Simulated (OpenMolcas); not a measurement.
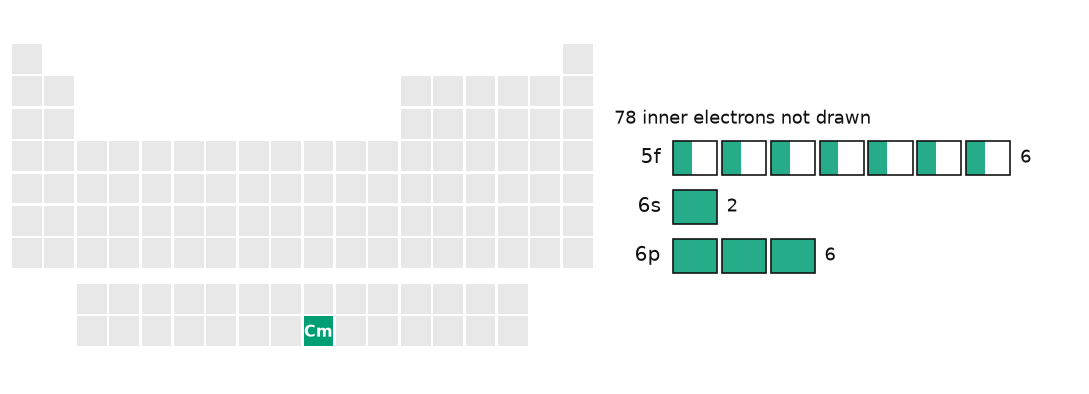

Left, the place of curium in the periodic table; right, the outer shells of the leading configuration of the lowest level: a box for each of the 2l + 1 orbitals, shaded by the share of the shell that is filled, with the electron count at the right.

## Multiconfigurational calculation: Cm⁴⁺ complex (part 1 of 2)

System: Cm⁴⁺ with 6 ligands (Cl; octahedron, 2.61 Å), neutralised by 6 outer point charges of +0.33 e, whose field is part of the energies.
Method: state-averaged CASSCF, active space 6 electrons in the shell 5f, basis ANO-RCC-VDZP on the metal and ANO-RCC-VDZP on the ligands, DKH2 scalar Hamiltonian, spin-orbit coupling by RASSI with atomic mean-field integrals (OpenMolcas).

### The input
```
&GATEWAY
Coord
7

Cm 0.0 0.0 0.0
Cl 2.610000 0.000000 0.000000
Cl 0.000000 2.610000 0.000000
Cl -2.610000 0.000000 0.000000
Cl 0.000000 -2.610000 0.000000
Cl 0.000000 0.000000 2.610000
Cl 0.000000 0.000000 -2.610000
Basis=Cm.ANO-RCC-VDZP,Cl.ANO-RCC-VDZP
Group=XYZ
NoMove
AngMom=0.0 0.0 0.0
AMFI
RICD
XField
3 Angstrom 0
5.410000 0.000000 0.000000 0.333333
0.000000 5.410000 0.000000 0.333333
0.000000 0.000000 5.410000 0.333333
&SEWARD
&RASSCF
FileOrb=start.orb
Symmetry=1
Spin=7
nActEl=6 0 0
Inactive=48 49
Ras2=0 7
CIRoot=7 7 1
SDav=7
CIMx=300
Iter=150 100
PrWF=0.3
OrbListing=Nothing
MaxOrb=0
LevShft=1.0
>>> COPY $Project.JobIph JOB001
&RASSCF
FileOrb=start.orb
Symmetry=1
Spin=5
nActEl=6 0 0
Inactive=48 49
Ras2=0 7
CIRoot=140 140 1
SDav=140
CIMx=300
Iter=150 100
PrWF=0.3
OrbListing=Nothing
MaxOrb=0
CIOnly
LevShft=1.0
>>> COPY $Project.JobIph JOB002
&RASSCF
FileOrb=start.orb
Symmetry=1
Spin=3
nActEl=6 0 0
Inactive=48 49
Ras2=0 7
CIRoot=162 162 1
SDav=588
CIMx=300
Iter=150 100
PrWF=0.3
OrbListing=Nothing
MaxOrb=0
CIOnly
LevShft=1.0
>>> COPY $Project.JobIph JOB003
&RASSCF
FileOrb=start.orb
Symmetry=1
Spin=1
nActEl=6 0 0
Inactive=48 49
Ras2=0 7
CIRoot=162 162 1
SDav=490
CIMx=300
Iter=150 100
PrWF=0.3
OrbListing=Nothing
MaxOrb=0
CIOnly
LevShft=1.0
>>> COPY $Project.JobIph JOB004
&RASSI
NrOfJobIphs=3 7 88 73
1 2 3 4 5 6 7
1 2 3 4 5 6 7 8 9 10 11 12 13 14 15 16 17 18 19 20 21 22 23 24 25 26 27
28 29 30 31 32 33 34 35 36 37 38 39 40 41 42 43 44 45 46 47 48 49 50 51
52 53 54 55 56 57 58 59 60 61 62 63 64 65 66 67 68 69 70 71 72 73 74 75
76 77 78 79 80 81 82 83 84 85 86 87 88
1 2 3 4 5 6 7 8 9 10 11 12 13 14 15 16 17 18 19 20 21 22 23 24 25 26 27
28 29 30 31 32 33 34 35 36 37 38 39 40 41 42 43 44 45 46 47 48 49 50 51
52 53 54 55 56 57 58 59 60 61 62 63 64 65 66 67 68 69 70 71 72 73
IphNames
JOB001
JOB002
JOB003
EJob
SpinOrbit
DIPRint=1.0
SOCoupling=1000.0
Subsets=2
Property=9
'ANGMOM' 1 'ANGMOM' 2 'ANGMOM' 3 'MLTPL  1' 1 'MLTPL  1' 2 'MLTPL  1' 3
'AMFI' 1 'AMFI' 2 'AMFI' 3
SOProperty=3
'ANGMOM' 1 'ANGMOM' 2 'ANGMOM' 3
```

The file start.orb holds starting orbitals from an earlier step. A driver script formed the levels outside the program, from RASSI's spin-orbit matrix and the active-space energies, averaged over the components of each term or state.

Run as:
```bash
OMP_NUM_THREADS=1 MOLCAS_MEM=2457 MOLCAS_PROJECT=a pymolcas a.inp > a.log  # once for each step of the input, in one work folder
```

### Log (extracts)
```
--- SEWARD ---
Basis set label: CM.ANO-RCC...8S7P5D3F1G.

      Electronic valence basis set:
      ------------------
      Associated Effective Charge  96.000000 au
      Associated Actual Charge     96.000000 au
      Nuclear Model: Point charge

      Shell  nPrim  nBasis  Cartesian Spherical Contaminant
         s      26       8        X
         p      23       7        X
         d      17       5                 X
         f      13       3                 X
         g       5       1                 X
                  Relativistic Douglas-Kroll-Hess integrals:
                    - DKH order of Hamiltonian: 2
                    - DKH order of Properties : 0
                  Atomic mean-field integrals
--- RASSCF ---
Wave function specifications:
      -----------------------------

      Number of closed shell electrons         194
      Number of electrons in active shells       6
      Max number of holes in RAS1 space          0
      Max nr of electrons in RAS3 space          0
      Number of inactive orbitals               97
      Number of active orbitals                  7
      Number of secondary orbitals              88
      Spin quantum number                      3.0
      State symmetry                             1
Orbital specifications:
      -----------------------

      Symmetry species                           1   2
                                                ag  au
      Frozen orbitals                            0   0
      Inactive orbitals                         48  49
      Active orbitals                            0   7
      RAS1 orbitals                              0   0
      RAS2 orbitals                              0   7
      RAS3 orbitals                              0   0
      Secondary orbitals                        48  40
      Deleted orbitals                           0   0
      Number of basis functions                 96  96
      Number of CSFs                             7
      Number of root(s) required                 7
      Iter CI   SX   CI       RASSCF       Energy    max ROT     max BLB   max BLB  Level Ln srch  Step   QN
          iter iter root      energy       change     param      element    value   shift minimum  type update
 Nr of preliminary CI iterations:   1
      Total energies have been shifted. Add               -33000.00 au
        1   1    9    0  -956.73426174    0.00E+00   6.50E-02   21  63 1  3.24E-01*  1.43   0.00    SX    NO
        2   1    9    0  -957.29798738   -5.64E-01*  5.97E-02   48  60 1  2.15E-01*  1.08   0.00    SX    NO
        3   1    9    0  -957.48463007   -1.87E-01*  3.92E-02   48  60 1  1.32E-01*  0.96   0.00    SX    NO
        4   1    9    0  -957.54169829   -5.71E-02* -2.24E-02   48  60 1  7.28E-02*  0.89   0.00    SX    NO
        5   1    9    0  -957.55953825   -1.78E-02*  2.23E-02   48  60 1  3.97E-02*  0.86   2.15    LS   YES
        6   1    9    0  -957.56678040   -7.24E-03*  5.33E-03   27  64 2 -1.14E-02*  0.83   1.15    QN   YES
        7   1    8    0  -957.56845113   -1.67E-03* -3.01E-03   27  64 2 -6.05E-03*  0.83   1.58    LS   YES
        8   1    8    0  -957.56871106   -2.60E-04*  1.24E-03   42  60 1  3.74E-03*  0.83   1.03    QN   YES
        9   1    8    0  -957.56888647   -1.75E-04* -6.66E-04   26  63 1 -1.73E-03*  0.83   1.54    LS   YES
       10   1    8    0  -957.56891101   -2.45E-05* -6.65E-04   17  65 1  2.58E-03*  0.83   1.01    QN   YES
       11   1    7    0  -957.56893791   -2.69E-05*  5.95E-04   30  61 1 -7.59E-04*  0.83   1.40    QN   YES
       12   1    7    0  -957.56894482   -6.91E-06* -1.81E-04   48  60 1 -4.38E-04*  0.83   1.13    QN   YES
       13   1    6    0  -957.56894591   -1.09E-06*  1.17E-04   48  60 1 -2.32E-04*  0.83   1.65    LS   YES
       14   1    6    0  -957.56894611   -1.97E-07*  5.11E-05   16  64 1 -1.44E-04*  0.83   1.00    QN   YES
       15   1    6    0  -957.56894630   -1.94E-07* -2.44E-05   48  60 1 -6.05E-05   0.83   1.48    LS   YES
       16   1    6    0  -957.56894632   -2.28E-08* -2.18E-05   20  68 1  7.93E-05   0.83   1.00    QN   YES
       17   1    5    0  -957.56894635   -2.58E-08* -2.26E-05   18  66 1  2.34E-05   0.83   1.92    QN   YES
       18   1    5    0  -957.56894636   -1.14E-08*  5.59E-06   17  65 1 -9.46E-06   0.83   1.11    QN   YES
       19   1    4    0  -957.56894636   -9.17E-10  -6.36E-06   26  69 1  5.54E-06   0.83   2.50    QN   YES
      Convergence after 19 iterations
       20   1    4    0  -957.56894636   -4.22E-10  -6.36E-06   26  69 1  2.35E-06   0.83   2.50    QN   YES
      Natural orbitals and occupation numbers for root  1
      sym 2:   1.000000   1.000000  -0.000000   1.000000   1.000000   1.000000   1.000000
      Natural orbitals and occupation numbers for root  2
      sym 2:  -0.000000   1.000000   1.000000   1.000000   1.000000   1.000000   1.000000
      Natural orbitals and occupation numbers for root  3
      sym 2:   1.000000   1.000000   1.000000  -0.000000   1.000000   1.000000   1.000000
::    RASSCF root number  1 Total energy: -33957.57412643
::    RASSCF root number  2 Total energy: -33957.57412643
::    RASSCF root number  3 Total energy: -33957.57412643
::    RASSCF root number  4 Total energy: -33957.56565052
::    RASSCF root number  5 Total energy: -33957.56565052
::    RASSCF root number  6 Total energy: -33957.56565052
::    RASSCF root number  7 Total energy: -33957.56329367
--- RASSCF ---
Wave function specifications:
      -----------------------------

      Number of closed shell electrons         194
      Number of electrons in active shells       6
      Max number of holes in RAS1 space          0
      Max nr of electrons in RAS3 space          0
      Number of inactive orbitals               97
      Number of active orbitals                  7
      Number of secondary orbitals              88
      Spin quantum number                      2.0
      State symmetry                             1
Orbital specifications:
      -----------------------

      Symmetry species                           1   2
                                                ag  au
      Frozen orbitals                            0   0
      Inactive orbitals                         48  49
      Active orbitals                            0   7
      RAS1 orbitals                              0   0
      RAS2 orbitals                              0   7
      RAS3 orbitals                              0   0
      Secondary orbitals                        48  40
      Deleted orbitals                           0   0
      Number of basis functions                 96  96
      Number of CSFs                           140
      Number of root(s) required               140
      Iter CI   SX   CI       RASSCF       Energy    max ROT     max BLB   max BLB  Level Ln srch  Step   QN
          iter iter root      energy       change     param      element    value   shift minimum  type update
 Nr of preliminary CI iterations:   1
        1   1    0    0-33957.39854946    0.00E+00   0.00E+00   51  58 2 -1.30E-02*  0.00   0.00    SX    NO
      Natural orbitals and occupation numbers for root  1
      sym 2:   0.693355   0.861871   1.016212   0.803866   1.016331   0.915717   0.692648
      Natural orbitals and occupation numbers for root  2
      sym 2:   0.694674   0.867363   0.801879   0.688467   1.013759   1.015389   0.918469
      Natural orbitals and occupation numbers for root  3
      sym 2:   0.694839   1.015607   0.918269   0.866817   1.013802   0.688458   0.802209
::    RASSCF root number  1 Total energy: -33957.48370220
::    RASSCF root number  2 Total energy: -33957.48370220
::    RASSCF root number  3 Total energy: -33957.48370220
::    RASSCF root number  4 Total energy: -33957.48073534
::    RASSCF root number  5 Total energy: -33957.48073533
::    RASSCF root number  6 Total energy: -33957.47624527
::    RASSCF root number  7 Total energy: -33957.47624527
::    RASSCF root number  8 Total energy: -33957.47624527
::    RASSCF root number  9 Total energy: -33957.47548488
::    RASSCF root number 10 Total energy: -33957.47548488
::    RASSCF root number 11 Total energy: -33957.47452019
::    RASSCF root number 12 Total energy: -33957.47452019
::    RASSCF root number 13 Total energy: -33957.47452019
::    RASSCF root number 14 Total energy: -33957.47182578
::    RASSCF root number 15 Total energy: -33957.47182578
::    RASSCF root number 16 Total energy: -33957.47182578
::    RASSCF root number 17 Total energy: -33957.46824021
::    RASSCF root number 18 Total energy: -33957.46819710
::    RASSCF root number 19 Total energy: -33957.46819710
::    RASSCF root number 20 Total energy: -33957.46819710
::    RASSCF root number 21 Total energy: -33957.46799769
::    RASSCF root number 22 Total energy: -33957.46799769
::    RASSCF root number 23 Total energy: -33957.46474997
::    RASSCF root number 24 Total energy: -33957.46474997
::    RASSCF root number 25 Total energy: -33957.46466509
::    RASSCF root number 26 Total energy: -33957.46466509
::    RASSCF root number 27 Total energy: -33957.46466509
::    RASSCF root number 28 Total energy: -33957.46447106
::    RASSCF root number 29 Total energy: -33957.46143372
::    RASSCF root number 30 Total energy: -33957.46143372
--- RASSCF ---
Wave function specifications:
      -----------------------------

      Number of closed shell electrons         194
      Number of electrons in active shells       6
      Max number of holes in RAS1 space          0
      Max nr of electrons in RAS3 space          0
      Number of inactive orbitals               97
      Number of active orbitals                  7
      Number of secondary orbitals              88
      Spin quantum number                      1.0
      State symmetry                             1
Orbital specifications:
      -----------------------

      Symmetry species                           1   2
                                                ag  au
      Frozen orbitals                            0   0
      Inactive orbitals                         48  49
      Active orbitals                            0   7
      RAS1 orbitals                              0   0
      RAS2 orbitals                              0   7
      RAS3 orbitals                              0   0
      Secondary orbitals                        48  40
      Deleted orbitals                           0   0
      Number of basis functions                 96  96
      Number of CSFs                           588
      Number of root(s) required               162
      Iter CI   SX   CI       RASSCF       Energy    max ROT     max BLB   max BLB  Level Ln srch  Step   QN
          iter iter root      energy       change     param      element    value   shift minimum  type update
 Nr of preliminary CI iterations:   1
        1   1    0    0-33957.39042029    0.00E+00   0.00E+00   51  58 2 -1.74E-02*  0.00   0.00    SX    NO
      Natural orbitals and occupation numbers for root  1
      sym 2:   0.540586   0.455830   1.410945   0.523085   1.328420   1.391615   0.349518
      Natural orbitals and occupation numbers for root  2
      sym 2:   0.559432   0.437728   1.432041   0.351413   1.393762   1.305051   0.520573
      Natural orbitals and occupation numbers for root  3
      sym 2:   0.350972   0.441161   1.310228   0.521671   1.391294   1.429361   0.555313
::    RASSCF root number  1 Total energy: -33957.41124035
::    RASSCF root number  2 Total energy: -33957.41124035
::    RASSCF root number  3 Total energy: -33957.41124035
::    RASSCF root number  4 Total energy: -33957.41023223
::    RASSCF root number  5 Total energy: -33957.41023223
::    RASSCF root number  6 Total energy: -33957.40965955
::    RASSCF root number  7 Total energy: -33957.40965955
::    RASSCF root number  8 Total energy: -33957.40965955
::    RASSCF root number  9 Total energy: -33957.40949646
::    RASSCF root number 10 Total energy: -33957.40949646
::    RASSCF root number 11 Total energy: -33957.40949646
::    RASSCF root number 12 Total energy: -33957.40948555
::    RASSCF root number 13 Total energy: -33957.40920867
::    RASSCF root number 14 Total energy: -33957.40920867
::    RASSCF root number 15 Total energy: -33957.40920867
::    RASSCF root number 16 Total energy: -33957.40896508
::    RASSCF root number 17 Total energy: -33957.40896508
::    RASSCF root number 18 Total energy: -33957.40896508
::    RASSCF root number 19 Total energy: -33957.40851629
::    RASSCF root number 20 Total energy: -33957.40851629
::    RASSCF root number 21 Total energy: -33957.40851629
::    RASSCF root number 22 Total energy: -33957.40705247
::    RASSCF root number 23 Total energy: -33957.40705247
::    RASSCF root number 24 Total energy: -33957.40667413
::    RASSCF root number 25 Total energy: -33957.40667413
::    RASSCF root number 26 Total energy: -33957.40667413
::    RASSCF root number 27 Total energy: -33957.40593971
::    RASSCF root number 28 Total energy: -33957.40473143
::    RASSCF root number 29 Total energy: -33957.40473143
::    RASSCF root number 30 Total energy: -33957.40473143
--- RASSCF ---
Wave function specifications:
      -----------------------------

      Number of closed shell electrons         194
      Number of electrons in active shells       6
      Max number of holes in RAS1 space          0
      Max nr of electrons in RAS3 space          0
      Number of inactive orbitals               97
      Number of active orbitals                  7
      Number of secondary orbitals              88
      Spin quantum number                      0.0
      State symmetry                             1
Orbital specifications:
      -----------------------

      Symmetry species                           1   2
                                                ag  au
      Frozen orbitals                            0   0
      Inactive orbitals                         48  49
      Active orbitals                            0   7
      RAS1 orbitals                              0   0
      RAS2 orbitals                              0   7
      RAS3 orbitals                              0   0
      Secondary orbitals                        48  40
      Deleted orbitals                           0   0
      Number of basis functions                 96  96
      Number of CSFs                           490
      Number of root(s) required               162
      Iter CI   SX   CI       RASSCF       Energy    max ROT     max BLB   max BLB  Level Ln srch  Step   QN
          iter iter root      energy       change     param      element    value   shift minimum  type update
 Nr of preliminary CI iterations:   1
        1   1    0    0-33957.34959015    0.00E+00   0.00E+00   51  58 2 -2.01E-02*  0.00   0.00    SX    NO
      Natural orbitals and occupation numbers for root  1
      sym 2:   0.341383   0.384091   1.530586   0.341383   1.530586   1.530586   0.341383
      Natural orbitals and occupation numbers for root  2
      sym 2:   0.160041   0.459275   1.520731   0.802841   1.184571   1.354097   0.518445
      Natural orbitals and occupation numbers for root  3
      sym 2:   0.159799   0.459351   1.184631   0.802676   1.520540   1.354225   0.518778
::    RASSCF root number  1 Total energy: -33957.38145367
::    RASSCF root number  2 Total energy: -33957.38052866
::    RASSCF root number  3 Total energy: -33957.38052866
::    RASSCF root number  4 Total energy: -33957.38052866
::    RASSCF root number  5 Total energy: -33957.37981648
::    RASSCF root number  6 Total energy: -33957.37981648
::    RASSCF root number  7 Total energy: -33957.37714346
::    RASSCF root number  8 Total energy: -33957.37714346
::    RASSCF root number  9 Total energy: -33957.37714346
::    RASSCF root number 10 Total energy: -33957.37711402
::    RASSCF root number 11 Total energy: -33957.37640520
::    RASSCF root number 12 Total energy: -33957.37640520
::    RASSCF root number 13 Total energy: -33957.37640520
::    RASSCF root number 14 Total energy: -33957.37634789
::    RASSCF root number 15 Total energy: -33957.37393080
::    RASSCF root number 16 Total energy: -33957.37393080
::    RASSCF root number 17 Total energy: -33957.37393080
::    RASSCF root number 18 Total energy: -33957.37334323
::    RASSCF root number 19 Total energy: -33957.37304197
::    RASSCF root number 20 Total energy: -33957.37304197
::    RASSCF root number 21 Total energy: -33957.37304197
::    RASSCF root number 22 Total energy: -33957.37293096
::    RASSCF root number 23 Total energy: -33957.37293096
::    RASSCF root number 24 Total energy: -33957.37293096
::    RASSCF root number 25 Total energy: -33957.37246159
::    RASSCF root number 26 Total energy: -33957.37246159
::    RASSCF root number 27 Total energy: -33957.37246159
::    RASSCF root number 28 Total energy: -33957.37240626
::    RASSCF root number 29 Total energy: -33957.37233142
::    RASSCF root number 30 Total energy: -33957.37233142
```

(Continued in part 2.) Outcome of the run: converged.

Timing: the OpenMolcas run behind this (7 atoms in its input) took 3.4 min (wall time) on one thread of Intel Xeon Platinum 8488C (Sapphire Rapids). The host was shared, so the time is rough.
